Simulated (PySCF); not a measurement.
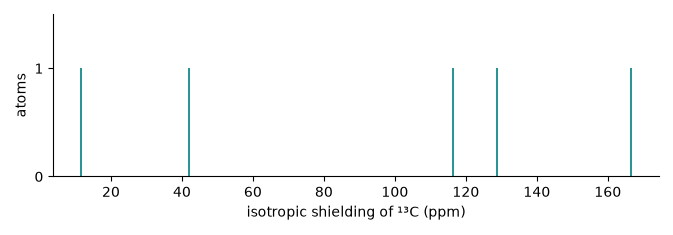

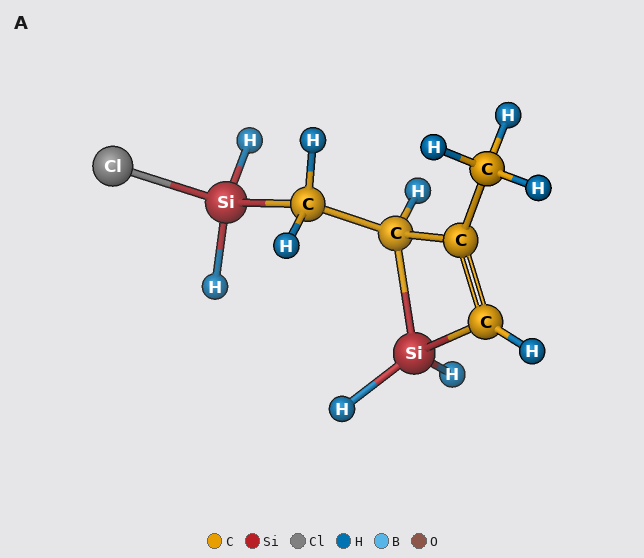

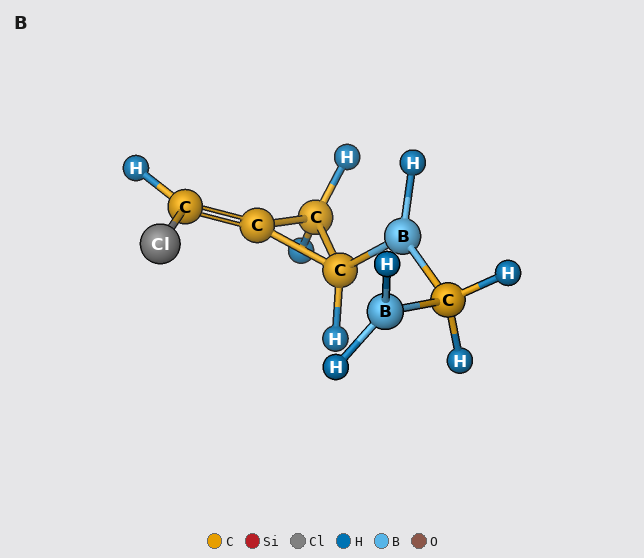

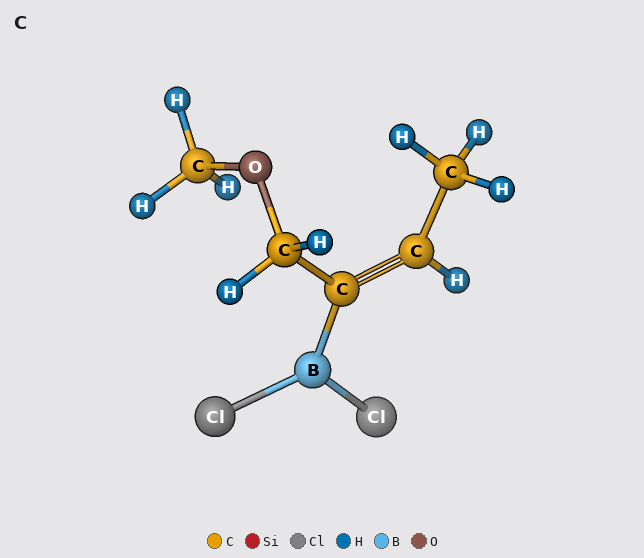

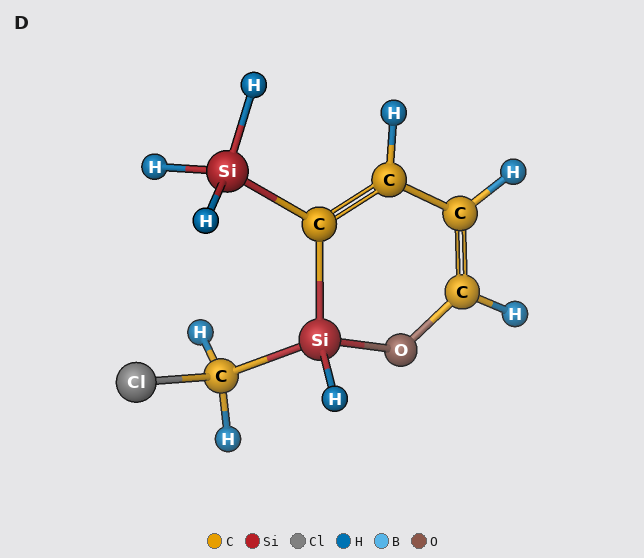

The sticks are computed shieldings of one of the molecules, for one fixed geometry (GFN2-xTB) with near-equal lines merged to their mean. Low shielding means a high chemical shift. Method: GIAO PBE0/pcSseg-1 NMR shielding, non-relativistic, gas phase (PySCF 2.14.0).

### Match the spectrum to a structure.

C, `C/C=C(\COC)B(Cl)Cl`. Its 5 C atoms give lines at 11.5, 41.9, 116.4, 128.9, 166.6 ppm.

The geometry is semi-empirical. Around B, Si such bond lengths and angles can be off by a tenth of an ångström or more and by several degrees, and values that hang on the shape move with them.

Run times: 4 timed runs behind this (PBE0/pcSseg-1 NMR shielding; inputs of 17 to 19 atoms) needed 73 s to 2 min of wall time each, on one thread of Intel Xeon at 2.5 GHz or Intel Xeon at 2.7 GHz. The hosts were shared with other jobs.
